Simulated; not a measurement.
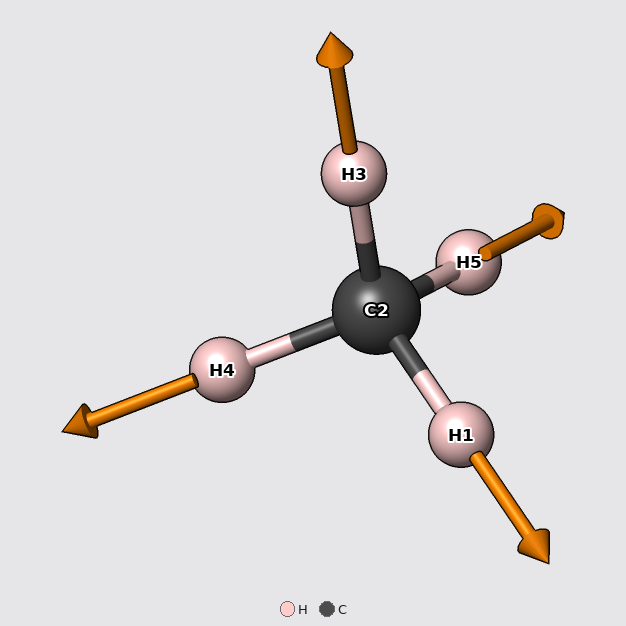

The arrows show one normal mode. Harmonic vibrations computed with RKS PBE0-D4/def2-TZVP at a stationary point of the same level.

Describe the motion.

Mostly in-phase stretching of 4 C–H bonds.

At what wavenumber does it lie?

3047 cm⁻¹; it is mode 6 of 9 counted from the lowest.

Time and hardware: the PBE0-D4/def2-TZVP vibrational analysis behind this (5 atoms in its input) needed 2.6 s (wall time) on 8 threads of Arm Neoverse V1. The host was shared, and the program was a development build.
